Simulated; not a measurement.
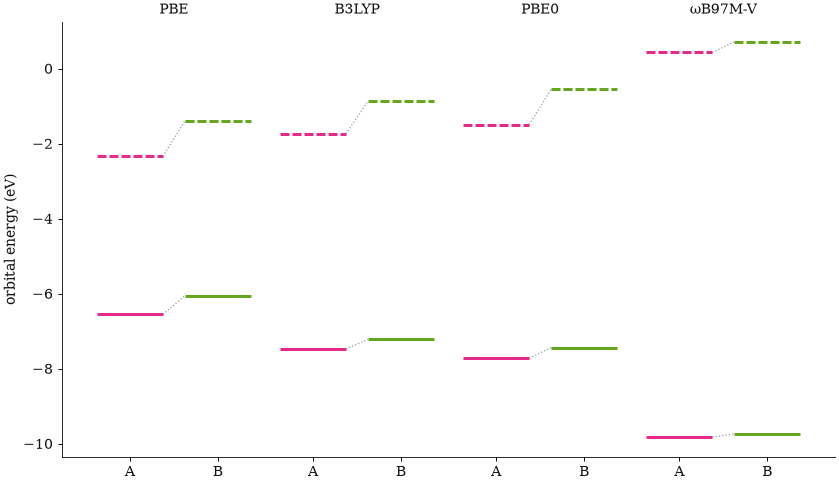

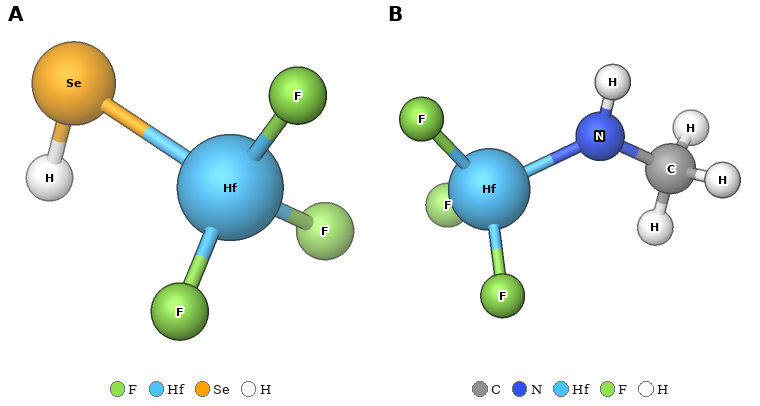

One change: A, HfHSeF₃ (SMILES [F][Hf]([F])([F])[SeH]), becomes B, CH₄F₃HfN (SMILES C[NH][Hf]([F])([F])[F]). SeH on Hf is replaced by CH₄N (bound through N). HOMO (solid) and LUMO (dashed) computed in def2-TZVPP at PBE0-D4/def2-TZVP geometries, both minima by their frequencies, gas phase. Empty levels above zero depend strongly on the basis.

Question: What does the change do to HOMO and LUMO?

Answer: PBE: the HOMO rises by 0.49 eV, the LUMO rises by 0.94 eV, and the separation goes from 4.21 to 4.66 eV. B3LYP: the HOMO rises by 0.26 eV, the LUMO rises by 0.87 eV, and the separation goes from 5.74 to 6.35 eV. PBE0: the HOMO rises by 0.28 eV, the LUMO rises by 0.94 eV, and the separation goes from 6.23 to 6.89 eV. ωB97M-V: the HOMO rises by 0.08 eV, the LUMO rises by 0.28 eV, and the separation goes from 10.25 to 10.45 eV.

Question: Do the functionals agree on the effect?

Answer: They agree on the direction for both levels; the HOMO shift lies between 0.08 and 0.49 eV and the LUMO shift between 0.28 and 0.94 eV, while the separations themselves differ by up to 6.0 eV between functionals.

Caveats: core potentials past krypton; spin-orbit coupling is left out, and with Hf it can shift these values.
